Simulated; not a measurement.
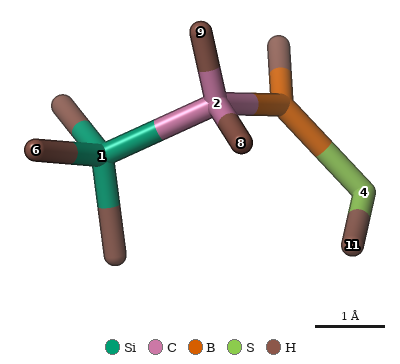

This is the input geometry for a relaxation of CH7BSSi. The picture is a stick view, seen at a tilt.

The start comes from PBE-D4/def2-SVP.

These are results of an electronic-structure code, RKS PBE0-D4/def2-TZVP, not measurements.

Input file:
```yaml
crystal:
  periodic: [false, false, false]
  atoms:
    - {symbol: Si, position_ang: [-0.856543, 1.244620, 0.069945]}
    - {symbol: C, position_ang: [0.343394, -0.075726, 0.744705]}
    - {symbol: B, position_ang: [1.104878, -0.722684, -0.451143]}
    - {symbol: S, position_ang: [0.628964, -2.229861, -1.296467]}
    - {symbol: H, position_ang: [-1.899806, 0.595347, -0.798297]}
    - {symbol: H, position_ang: [-1.547901, 1.945544, 1.210061]}
    - {symbol: H, position_ang: [-0.115762, 2.268243, -0.745578]}
    - {symbol: H, position_ang: [-0.263196, -0.786920, 1.344112]}
    - {symbol: H, position_ang: [1.037988, 0.468831, 1.419437]}
    - {symbol: H, position_ang: [2.076683, -0.190024, -0.954149]}
    - {symbol: H, position_ang: [-0.443198, -2.574471, -0.522026]}
basis:
  gaussian: {orbitals: def2-TZVP}
hamiltonian: {xc: pbe0, dispersion: d4}
relax: {f_tol: 0.005, max_steps: 150}
```

Run as
```bash
dft run in.yaml --threads 2 --pin off --events-out ev --progress --plain --max-ram 4352MiB
```

Question: Where does the relaxation end?

Answer: After 10 geometry steps the energy has fallen by 0.036 eV. Largest force component: 0.45 eV/Å at the start, 0.003 eV/Å at the end. The atom that moves furthest after the best rigid fit is H11 (0.12 Å). Largest moves by element: H 0.12 Å, S 0.05 Å, Si 0.03 Å, B 0.03 Å, C 0.01 Å. Among the contacts that change: S4–H11 1.367 → 1.346 Å, B3–H10 1.217 → 1.196 Å, Si1–C2 1.907 → 1.887 Å, Si1–H6 1.506 → 1.487 Å.

Step by step:

```json
{"step": "0", "E − E(0), eV": "0.0000", "largest force component, eV/Å": "0.4503"}
{"step": "1", "E − E(0), eV": "-0.0321", "largest force component, eV/Å": "0.1657"}
{"step": "2", "E − E(0), eV": "-0.0354", "largest force component, eV/Å": "0.0321"}
{"step": "3", "E − E(0), eV": "-0.0355", "largest force component, eV/Å": "0.0253"}
{"step": "4", "E − E(0), eV": "-0.0355", "largest force component, eV/Å": "0.0437"}
{"step": "5", "E − E(0), eV": "-0.0359", "largest force component, eV/Å": "0.0311"}
{"step": "6", "E − E(0), eV": "-0.0362", "largest force component, eV/Å": "0.0175"}
{"step": "7", "E − E(0), eV": "-0.0362", "largest force component, eV/Å": "0.0110"}
{"step": "8", "E − E(0), eV": "-0.0363", "largest force component, eV/Å": "0.0118"}
{"step": "9", "E − E(0), eV": "-0.0363", "largest force component, eV/Å": "0.0072"}
{"step": "10", "E − E(0), eV": "-0.0363", "largest force component, eV/Å": "0.0030"}
```

Final geometry:

```xyz
11

Si   -0.8563    1.2141    0.0681
C     0.3504   -0.0685    0.7465
B     1.1217   -0.7114   -0.4299
S     0.6160   -2.1804   -1.3033
H    -1.9168    0.5416   -0.7272
H    -1.4949    1.9523    1.1904
H    -0.1524    2.1906   -0.8036
H    -0.2471   -0.7763    1.3293
H     1.0190    0.4751    1.4216
H     2.1078   -0.2087   -0.8838
H    -0.4819   -2.4856   -0.5874
```

After the run, drawn alike:

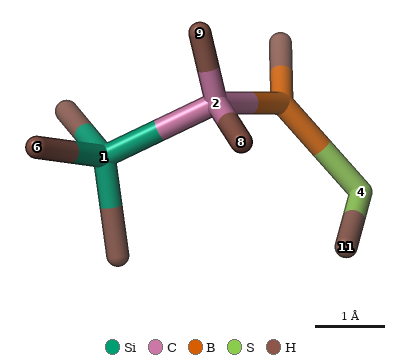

Timing: the PBE0-D4/def2-TZVP relaxation behind this (11 atoms in its input) took 56 s of wall time on 2 threads of Arm Neoverse V1. The host was shared with other jobs. The program was a development build.
